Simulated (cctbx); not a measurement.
# Bonding in the diffraction of WSi₂

WSi₂ in the tetragonal space group I4/mmm, with a = 3.232 Å and c = 7.876 Å. Static structure factors of the conventional cell, from a PBE density from GPAW (a 450 eV cutoff and 8 × 8 × 8 k-points), are set against those of free spherical atoms at the same places. The cell and the atoms were relaxed with PBE first. The right panel gives the relative changes of the structure factors for X-rays and for electrons, without the weakest reflections.

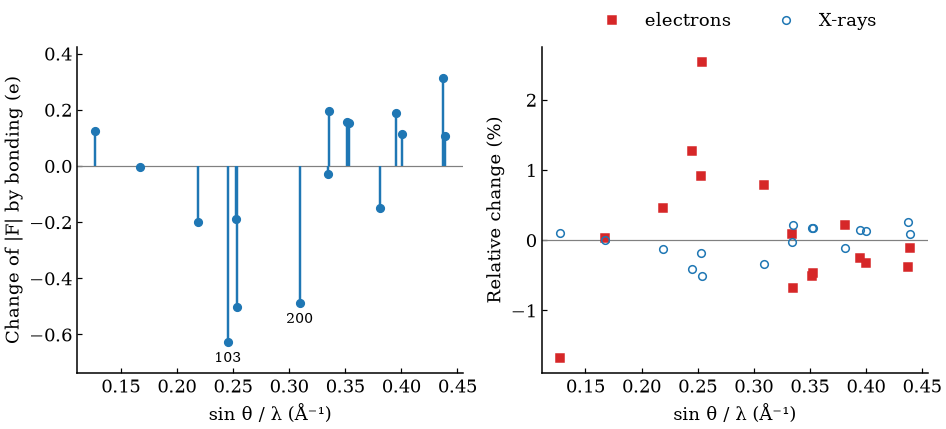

Among the reflections shown the largest change is on 103: |F| goes from 154.09 to 153.46 e, a change of −0.4 %. Electrons feel the nuclei and the electrons together, and at low angles the two nearly cancel, so the same change of density weighs more: for electrons the structure factor of 004 changes by 2.5 %, for X-rays by −0.5 %.

| reflection | d (Å) | free atoms (e) | crystal (e) | change (e) |
| --- | --- | --- | --- | --- |
| 002 | 3.938 | 113.51 | 113.63 | 0.123 |
| 101 | 2.990 | 108.61 | 108.61 | −0.004 |
| 110 | 2.286 | 159.55 | 159.35 | −0.201 |
| 103 | 2.038 | 154.09 | 153.46 | −0.628 |
| 112 | 1.977 | 100.18 | 99.99 | −0.188 |
| 004 | 1.969 | 98.58 | 98.08 | −0.502 |
| 200 | 1.616 | 142.13 | 141.64 | −0.489 |
| 202 | 1.495 | 91.17 | 91.14 | −0.029 |

Values given without a source come from calculations.

Measured cost of this study's runs, whether or not they are used above (Si2W), on shared hosts:

| program | run | level | atoms | k-mesh | cutoff | hardware | wall time |
| --- | --- | --- | --- | --- | --- | --- | --- |
| GPAW | SCF and density | PBE | 3 | 8×8×8 | 450 eV | 4 MPI ranks of Arm Neoverse V2 | 8.7 s |
| cctbx | structure factors | – | – | – | – | 1 thread of Arm Neoverse V2 | 0.18 s |

Each time is that of one step. Some steps read the files of earlier runs, which need not all be listed here.
